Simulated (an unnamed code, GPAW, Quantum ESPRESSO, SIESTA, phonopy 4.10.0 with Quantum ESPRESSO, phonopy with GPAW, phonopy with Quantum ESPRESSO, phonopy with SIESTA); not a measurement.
# Be3Al (Pm-3m): zone-centre modes from displaced atoms

Is this structure of Be3Al (Pm-3m) stable at the zone centre, and do the programs agree?

Calculated with Quantum ESPRESSO 7.5; DFT PBE, plane waves, GBRV ultrasoft pseudopotentials (first level).

The structure was built from a prototype and need not be the compound's stable phase.

## Step 1: The starting structure

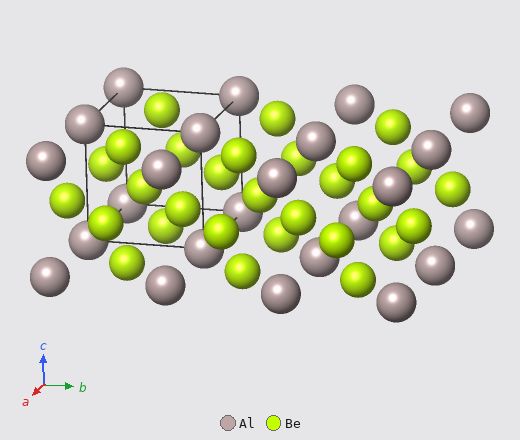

The cell as given, slightly off an axis (aluminium light grey, beryllium green). 2×3×1 cells are drawn. Some periodic images of atoms are drawn too.

## Step 2: A first look

A cheap run with smearing and empty bands tells whether the crystal has a gap, which sets the smearing width and the k meshes later on.

This step: DFT PBE, scalar-relativistic, plane waves, PAW; PAW set soft_1 (unnamed code).

input.yaml

```yaml
crystal:
  lattice:
    - [3.3877297, 0.0, 0.0]
    - [0.0, 3.3877297, 0.0]
    - [0.0, 0.0, 3.3877297]
  atoms:
    - { symbol: Al, position: [0.0, 0.0, 0.0] }
    - { symbol: Be, position: [0.0, 0.5, 0.5] }
    - { symbol: Be, position: [0.5, 0.0, 0.5] }
    - { symbol: Be, position: [0.5, 0.5, 0.0] }
kpoints:
  mp_grid: { grid: [6, 6, 6] }
hamiltonian:
  xc: pbe
  pseudopotentials: { kind: paw, paw: { folder: soft_1 } }
scf:
  occupations: { method: gaussian, width: 0.1 }
output:
  forces: true
  stress: true
  eigenvalues: true
```

Started as:

```
$ dft run input.yaml --threads 4 --pin off --max-ram 9216MiB --backend cpu --events-out ev --progress --plain --runs-dir out
```

Numbers of over 12 decimals in the logs are rounded to 6 here.

The program printed:

```text
Engine: dft, aarch64-unknown-linux-gnu
Pseudopotentials: kind: paw
Pseudopotential: Al, paw, valence charge 3, recommended cutoff 420 eV (normal), soft_1/Al.paw
Pseudopotential: Be, paw, valence charge 2, recommended cutoff 420 eV (normal), soft_1/Be.paw
Functional definition: PBE
  parameter kappa = 0.804
  parameter beta = 0.066725
  exchange = pbe_x(kappa = kappa, mu = beta*pi^2/3)
  correlation = pbe_c(beta = beta)
Crystal: 4 atoms, lattice volume = 38.880 Å³
Basis set: ecut = 420 eV, 751 PW (Γ), exchange–correlation on 48×48×48 points (8 copies of the dense FFT grid, shifted against one another)
Bands: 9, of which v1, the nominal top of the filled ones, is band 5 counted from 1 (4 counted from 0)
Symmetry: 48 space group operations
Space group: Pm-3m (ITA 221), of the structure as read, at distance tolerance 3.4e-5 Å
k-points: 20 of 216
Non-local potential: Al, projectors of the file, l = 0: 2, l = 1: 2, l = 2: 1
[...]
Σ components = -814.519001   (vs F -814.519001, Δ=0.00e0)
--- Forces (eV/Å), atoms counted from 1 ---
  atom   1  Al    -0.00000000     0.00000000     0.00000000
  atom   2  Be     0.00000000    -0.00000000     0.00000000
  atom   3  Be    -0.00000000    -0.00000000     0.00000000
  atom   4  Be    -0.00000000     0.00000000    -0.00000000
  max |Σ_I F_I| component: 3.29e-32 eV/Å
--- Stress (GPa, compression-positive) ---
        9.631356       0.000000       0.000000
        0.000000       9.631356      -0.000000
        0.000000      -0.000000       9.631356
  P = ⅓ Tr σ = 9.6314 GPa (96.314 kbar)
--- Band table (eV; the first three rows and the last of 20) ---
  k-point 0: bands = ["-3.1595", "6.0260", "6.0260", "6.0260", "10.0298", "10.0298", "11.2796", "16.0799", "16.0799"]
  k-point 1: bands = ["-2.8609", "4.2113", "6.3609", "6.3609", "9.9767", "10.8317", "13.0906", "14.2013", "14.2013"]
  k-point 2: bands = ["-1.9800", "1.7270", "7.3600", "7.3600", "9.8719", "11.3308", "11.3879", "11.3879", "15.8508"]
  k-point 19: bands = ["3.5080", "3.5080", "3.5080", "4.2154", "6.3606", "7.2083", "7.2083", "7.2083", "22.0284"]
[key lines of the parts left out:]
SCF converged after 6 iterations
Free energy (F): -814.519001 eV
Fermi energy:    8.501558 eV
```

Elapsed: 0.24 s, on 4 threads of Arm Neoverse V2, shared host; peak memory 0.25 GiB.

Numbers from this step:

* pressure: 9.631 GPa
* volume per atom: 9.720 Å³
* gap on the k-mesh: 0 eV

No gap opens on this mesh, so smearing is kept; the start stands at 9.6 GPa.

## Step 3: Relaxing the cell, Quantum ESPRESSO PBE

A level has its own equilibrium cell, which is sought here; levels that aren't relaxed below take the first one's cell. Plane waves with GBRV ultrasoft potentials: the basis doesn't move with the atoms and converges with the cutoff.

This step: DFT PBE, plane waves, GBRV ultrasoft pseudopotentials (Quantum ESPRESSO 7.5).

relax.py

```python
import os
import numpy as np
from ase.io import read, write
from ase.calculators.espresso import Espresso, EspressoProfile
from ase.constraints import FixSymmetry
from ase.optimize import BFGS
from ase.filters import FrechetCellFilter

def calculator(label):
    return Espresso(profile=EspressoProfile(command='mpirun -n 4 pw.x -nk 4', pseudo_dir=os.path.abspath('pseudo')), directory=label,
                    pseudopotentials={'Al': 'Al.upf', 'Be': 'Be.upf'}, kpts=(12, 12, 12),
                    input_data=dict(ecutwfc=61.0, ecutrho=366.0, occupations='smearing', smearing='fd', degauss=0.00735, conv_thr=1e-10,
                                    mixing_beta=0.7, electron_maxstep=200, tprnfor=True, tstress=True, disk_io='none'))

atoms = read('POSCAR')
atoms.set_constraint(FixSymmetry(atoms, symprec=1e-3))
atoms.calc = calculator('relax')
opt = BFGS(FrechetCellFilter(atoms), trajectory='relax.traj')
if not opt.run(fmax=0.002, steps=80):
    raise RuntimeError('relaxation not converged')
print('cell', atoms.cell.cellpar().round(4), 'volume per atom', round(atoms.get_volume() / len(atoms), 4))
```

POSCAR

```
Al Be
 1.0000000000000000
     3.3877297000000000    0.0000000000000000    0.0000000000000000
     0.0000000000000000    3.3877297000000000    0.0000000000000000
     0.0000000000000000    0.0000000000000000    3.3877297000000000
 Al  Be 
   1   3
Direct
  0.0000000000000000  0.0000000000000000  0.0000000000000000
  0.0000000000000000  0.5000000000000000  0.5000000000000000
  0.5000000000000000  0.0000000000000000  0.5000000000000000
  0.5000000000000000  0.5000000000000000  0.0000000000000000
```

Started as:

```
$ python relax.py
```

The program printed:

```text
[clock times left out]
Step          Energy          fmax
BFGS:    0    -1243.001415        0.582921
BFGS:    1    -1243.015402        0.536202
BFGS:    2    -1243.095198        0.028548
BFGS:    3    -1243.095445        0.001569
cell [ 3.4816  3.4816  3.4816 90.     90.     90.    ] volume per atom 10.5502
```

Relaxation path:

```csv
step,energy less that of the first step (eV),volume (Å³)
1,0.0000,38.88
2,-0.0140,39.12
3,-0.0938,42.03
4,-0.0940,42.20
```

```csv
"conventional cell, symmetrised",before,after,change
a (Å),3.388,3.482,+2.8 %
b (Å),3.388,3.482,+2.8 %
c (Å),3.388,3.482,+2.8 %
volume (Å³/atom),9.72,10.55,+8.5 %
```

Final coordinates:

```
CELL_PARAMETERS angstrom
3.48156 0.00000 0.00000
0.00000 3.48156 0.00000
0.00000 0.00000 3.48156
ATOMIC_POSITIONS crystal
Al 0.00000 0.00000 0.00000
Be 0.00000 0.50000 0.50000
Be 0.50000 0.00000 0.50000
Be 0.50000 0.50000 0.00000
```

Numbers from this step:

| Item | Value |
| --- | --- |
| volume per atom | 10.55 Å³ |

The cutoff is raised for this step, since the stress converges more slowly than the forces and a low one would shrink the cell.

## Step 4: Displaced cells, Quantum ESPRESSO PBE (own cell)

At the zone centre all cells move alike, so single atoms of the unit cell are moved, by 0.02 Å along the few directions that symmetry leaves unlike.

forces.py

```python
import os
import numpy as np
from ase.io import read, write
from ase.calculators.espresso import Espresso, EspressoProfile
from glob import glob

def calculator(label):
    return Espresso(profile=EspressoProfile(command='mpirun -n 4 pw.x -nk 4', pseudo_dir=os.path.abspath('pseudo')), directory=label,
                    pseudopotentials={'Al': 'Al.upf', 'Be': 'Be.upf'}, kpts=(12, 12, 12),
                    input_data=dict(ecutwfc=45.0, ecutrho=270.0, occupations='smearing', smearing='fd', degauss=0.00735, conv_thr=1e-10,
                                    mixing_beta=0.7, electron_maxstep=200, tprnfor=True, tstress=False, disk_io='none'))

forces = []
for name in sorted(glob('POSCAR-*')):
    atoms = read(name, format='vasp')
    atoms.calc = calculator(name.replace('POSCAR', 'disp'))
    forces.append(atoms.get_forces())
    print(name, 'energy', round(atoms.get_potential_energy(), 6), 'eV  largest force', round(float(abs(forces[-1]).max()), 5), 'eV/A', flush=True)
np.save('forces.npy', np.array(forces))
```

POSCAR

```
Al Be
 1.0000000000000000
     3.4815562000000000    0.0000000000000000    0.0000000000000000
     0.0000000000000000    3.4815562000000000    0.0000000000000000
     0.0000000000000000    0.0000000000000000    3.4815562000000000
 Al  Be 
   1   3
Direct
  0.0000000000000000  0.0000000000000000  0.0000000000000000
  0.0000000000000000  0.5000000000000000  0.5000000000000000
  0.5000000000000000  0.0000000000000000  0.5000000000000000
  0.5000000000000000  0.5000000000000000  0.0000000000000000
```

displace.py

```python
import phonopy
from phonopy.interface.calculator import read_crystal_structure, write_supercells_with_displacements

cell, info = read_crystal_structure('POSCAR', interface_mode='vasp')
ph = phonopy.Phonopy(cell, supercell_matrix=[1, 1, 1], primitive_matrix='P')
ph.generate_displacements(distance=0.02)
write_supercells_with_displacements('vasp', ph.supercell, ph.supercells_with_displacements)
ph.save('phonopy_disp.yaml')
print(len(ph.supercells_with_displacements), 'displaced supercells of', len(ph.supercell), 'atoms')
```

Started as:

```
$ python displace.py
$ python forces.py
```

The program printed:

```text
POSCAR-001 energy -1243.093024 eV  largest force 0.17479 eV/A
POSCAR-002 energy -1243.094063 eV  largest force 0.0758 eV/A
```

The largest force components lie between 0.076 and 0.17 eV/Å. The forces are taken at 45 Ry, well under the cutoff of the relaxation, so they carry a larger basis error.

## Step 5: Force constants by phonopy, Quantum ESPRESSO PBE (own cell)

Forces over shifts give the constants, symmetry fills in the rest, and the drift of the forces is removed so that the acoustic modes vanish at Γ.

phonons.py

```python
import numpy as np
import phonopy

ph = phonopy.load('phonopy_disp.yaml', produce_fc=False, is_nac=False)
f = np.load('forces.npy')
ph.forces = f - f.mean(axis=1, keepdims=True)
ph.produce_force_constants()
ph.symmetrize_force_constants()
ph.run_qpoints([[0, 0, 0]])
print('THz', np.round(ph.qpoints.frequencies[0], 3))
ph.set_irreps([0, 0, 0], degeneracy_tolerance=0.05)
ph.show_irreps()
```

Started as:

```
$ python phonons.py
```

The program printed:

```text
THz [-0.     0.     0.     7.374  7.374  7.374 13.36  13.36  13.36  13.499
 13.499 13.499]

-------------------------------
  Irreducible representations
-------------------------------
q-point: [0. 0. 0.]
Point group: m-3m
Point group at q-point: m-3m

Original rotation matrices:

     1         2         3         4         5         6
 --------  --------  --------  --------  --------  --------
  1  0  0  -1  0  0   0 -1  0   0  1  0  -1  0  0   1  0  0
  0  1  0   0 -1  0   1  0  0  -1  0  0   0 -1  0   0  1  0
  0  0  1   0  0 -1   0  0  1   0  0 -1   0  0  1   0  0 -1

     7         8         9        10        11        12
 --------  --------  --------  --------  --------  --------
  0  1  0   0 -1  0   1  0  0  -1  0  0   0 -1  0   0  1  0
 -1  0  0   1  0  0   0 -1  0   0  1  0  -1  0  0   1  0  0
  0  0  1   0  0 -1   0  0 -1   0  0  1   0  0 -1   0  0  1

    13        14        15        16        17        18
 --------  --------  --------  --------  --------  --------
 -1  0  0   1  0  0   0  1  0   0 -1  0   0  0  1   0  0 -1
  0  1  0   0 -1  0   1  0  0  -1  0  0   1  0  0  -1  0  0
  0  0 -1   0  0  1   0  0 -1   0  0  1   0  1  0   0 -1  0

    19        20        21        22        23        24
 --------  --------  --------  --------  --------  --------
  0  0  1   0  0 -1   0  0  1   0  0 -1   0  0  1   0  0 -1
  0 -1  0   0  1  0  -1  0  0   1  0  0   0  1  0   0 -1  0
  1  0  0  -1  0  0   0 -1  0   0  1  0  -1  0  0   1  0  0

    25        26        27        28        29        30
 --------  --------  --------  --------  --------  --------
  0  0 -1   0  0  1   0  0 -1   0  0  1   0  0 -1   0  0  1
  1  0  0  -1  0  0   0 -1  0   0  1  0  -1  0  0   1  0  0
  0 -1  0   0  1  0  -1  0  0   1  0  0   0  1  0   0 -1  0

    31        32        33        34        35        36
 --------  --------  --------  --------  --------  --------
  0  0 -1   0  0  1   0  1  0   0 -1  0   1  0  0  -1  0  0
[...]
37        38        39        40        41        42
 --------  --------  --------  --------  --------  --------
[...]
43        44        45        46        47        48
 --------  --------  --------  --------  --------  --------
[...]
Transformation matrix:

 1.000  0.000  0.000
 0.000  1.000  0.000
 0.000  0.000  1.000

Rotation matrices after transformation matrix:

     E         i        C4        S4       C4^2       sgh
 --------  --------  --------  --------  --------  --------
[...]
C4        S4       C4^2       sgh       C2        sgd
 --------  --------  --------  --------  --------  --------
[...]
C4^2       sgh       C2        sgd       C3        S6
 --------  --------  --------  --------  --------  --------
[...]
C2        sgd       C3        S6        C4        S4
 --------  --------  --------  --------  --------  --------
[...]
C3        S6        C2        sgd       C3        S6
 --------  --------  --------  --------  --------  --------
[...]
C4        S4        C3        S6        C4        S4
 --------  --------  --------  --------  --------  --------
[...]
0  1  0   0 -1  0   0  0  1   0  0 -1   0  0  1   0  0 -1
  1  0  0  -1  0  0   1  0  0  -1  0  0   0 -1  0   0  1  0

    C3        S6        C2        sgd       C3        S6
 --------  --------  --------  --------  --------  --------
  0 -1  0   0  1  0  -1  0  0   1  0  0   0 -1  0   0  1  0
  0  0  1   0  0 -1   0  0  1   0  0 -1   0  0 -1   0  0  1
 -1  0  0   1  0  0   0  1  0   0 -1  0   1  0  0  -1  0  0

    C2        sgd       C3        S6        C4        S4
 --------  --------  --------  --------  --------  --------
 -1  0  0   1  0  0   0  1  0   0 -1  0   1  0  0  -1  0  0
  0  0 -1   0  0  1   0  0 -1   0  0  1   0  0 -1   0  0  1
  0 -1  0   0  1  0  -1  0  0   1  0  0   0  1  0   0 -1  0

Character table:

  1 (   0.000): T1u
    ( 3,   0.0) ( 3, 180.0) ( 1,   0.0) ( 1, 180.0) ( 1, 180.0) ( 1,   0.0)
    ( 1,   0.0) ( 1, 180.0) ( 1, 180.0) ( 1,   0.0) ( 1, 180.0) ( 1,   0.0)
    ( 1, 180.0) ( 1,   0.0) ( 1, 180.0) ( 1,   0.0) ( 0,   0.0) ( 0,   0.0)
    ( 1, 180.0) ( 1,   0.0) ( 0,   0.0) ( 0,   0.0) ( 1,   0.0) ( 1, 180.0)
    ( 0,   0.0) ( 0,   0.0) ( 1, 180.0) ( 1,   0.0) ( 0,   0.0) ( 0,   0.0)
    ( 1,   0.0) ( 1, 180.0) ( 0,   0.0) ( 0,   0.0) ( 1,   0.0) ( 1, 180.0)
    ( 0,   0.0) ( 0,   0.0) ( 1, 180.0) ( 1,   0.0) ( 0,   0.0) ( 0,   0.0)
    ( 1, 180.0) ( 1,   0.0) ( 0,   0.0) ( 0,   0.0) ( 1,   0.0) ( 1, 180.0)

  4 (   7.374): T1u
    ( 3,   0.0) ( 3, 180.0) ( 1,   0.0) ( 1, 180.0) ( 1, 180.0) ( 1,   0.0)
    ( 1,   0.0) ( 1, 180.0) ( 1, 180.0) ( 1,   0.0) ( 1, 180.0) ( 1,   0.0)
    ( 1, 180.0) ( 1,   0.0) ( 1, 180.0) ( 1,   0.0) ( 0,   0.0) ( 0,   0.0)
    ( 1, 180.0) ( 1,   0.0) ( 0,   0.0) ( 0,   0.0) ( 1,   0.0) ( 1, 180.0)
    ( 0,   0.0) ( 0,   0.0) ( 1, 180.0) ( 1,   0.0) ( 0,   0.0) ( 0,   0.0)
    ( 1,   0.0) ( 1, 180.0) ( 0,   0.0) ( 0,   0.0) ( 1,   0.0) ( 1, 180.0)
    ( 0,   0.0) ( 0,   0.0) ( 1, 180.0) ( 1,   0.0) ( 0,   0.0) ( 0,   0.0)
    ( 1, 180.0) ( 1,   0.0) ( 0,   0.0) ( 0,   0.0) ( 1,   0.0) ( 1, 180.0)

  7 (  13.360): T2u
[...]
10 (  13.499): T1u
    ( 3,   0.0) ( 3, 180.0) ( 1,   0.0) ( 1, 180.0) ( 1, 180.0) ( 1,   0.0)
    ( 1,   0.0) ( 1, 180.0) ( 1, 180.0) ( 1,   0.0) ( 1, 180.0) ( 1,   0.0)
    ( 1, 180.0) ( 1,   0.0) ( 1, 180.0) ( 1,   0.0) ( 0,   0.0) ( 0,   0.0)
    ( 1, 180.0) ( 1,   0.0) ( 0,   0.0) ( 0,   0.0) ( 1,   0.0) ( 1, 180.0)
    ( 0,   0.0) ( 0,   0.0) ( 1, 180.0) ( 1,   0.0) ( 0,   0.0) ( 0,   0.0)
    ( 1,   0.0) ( 1, 180.0) ( 0,   0.0) ( 0,   0.0) ( 1,   0.0) ( 1, 180.0)
    ( 0,   0.0) ( 0,   0.0) ( 1, 180.0) ( 1,   0.0) ( 0,   0.0) ( 0,   0.0)
    ( 1, 180.0) ( 1,   0.0) ( 0,   0.0) ( 0,   0.0) ( 1,   0.0) ( 1, 180.0)
```

Worked out from the results:

```yaml
highest_optical_zone_centre_mode_no_lo_to_term: 450.3 cm⁻¹
lowest_optical_zone_centre_mode: 246.0 cm⁻¹
```

No LO-TO term; unit eigenvectors of the mass-weighted matrix. The modes at Γ (shares of kinetic energy by element, %):

```csv
mode,frequency (cm⁻¹),symmetry,Al %,Be %
1,0.0,T1u,50,50
2,0.0,T1u,50,50
3,0.0,T1u,50,50
4,246.0,T1u,9,91
5,246.0,T1u,9,91
6,246.0,T1u,9,91
7,445.7,T2u,0,100
8,445.7,T2u,0,100
9,445.7,T2u,0,100
10,450.3,T1u,41,59
11,450.3,T1u,41,59
12,450.3,T1u,41,59
```

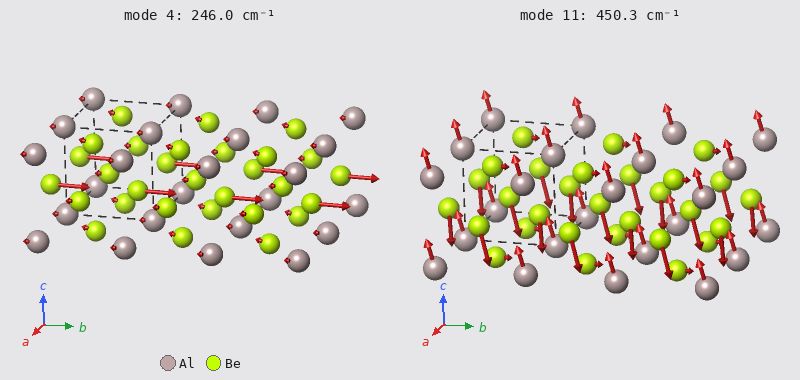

Displacement patterns of modes 4 and 11 at Γ; arrows are exaggerated. 2×3×1 cells are drawn. Some periodic images of atoms are drawn too.

The lowest optical mode at Γ lies at 246 cm⁻¹.

## Step 6: Forces on displaced atoms, GPAW PBE

Plane waves don't move with the atoms and converge with the cutoff; the PAW setups add fixed atomic parts.

This step: DFT PBE, scalar-relativistic, plane waves, GPAW PAW setups (GPAW 26.7.0).

forces.py

```python
import os
import numpy as np
from ase.io import read, write
from gpaw import GPAW, PW, FermiDirac
from glob import glob
from ase.parallel import parprint, world

def calculator(label):
    return GPAW(mode=PW(650), xc='PBE', kpts={'size': (12, 12, 12), 'gamma': True}, occupations=FermiDirac(0.1),
                convergence={'forces': 1e-4, 'density': 1e-7}, maxiter=200, txt=label + '.txt')

forces = []
for name in sorted(glob('POSCAR-*')):
    atoms = read(name, format='vasp')
    atoms.calc = calculator(name.replace('POSCAR', 'disp'))
    forces.append(atoms.get_forces())
    parprint(name, 'energy', round(atoms.get_potential_energy(), 6), 'eV  largest force', round(float(abs(forces[-1]).max()), 5), 'eV/A', flush=True)
if world.rank == 0:
    np.save('forces.npy', np.array(forces))
```

POSCAR is that of step 4.

displace.py is that of step 4.

Started as:

```
$ python displace.py
$ mpirun -n 4 gpaw python forces.py
```

The program printed:

```text
POSCAR-001 energy -13.721769 eV  largest force 0.17714 eV/A
POSCAR-002 energy -13.722839 eV  largest force 0.07603 eV/A
```

Worked out from the results:

```yaml
net_force_left_over_by_displaced_cell: 0, 0 eV/Å
```

The largest force components lie between 0.076 and 0.18 eV/Å.

(Part 1 of 2 ends here.)

[Host names and launcher messages were left out of these logs when they were recorded.]

[Logs are printed without paths, hosts, clocks, repeated set-up lines and the standing remarks that a program may print on its own settings, such as how far it seeks lower states.]

[Hosts, paths, dates, database ids (printed as entryN), source tags and the programs' standing remarks are cut or masked in the printed files.]
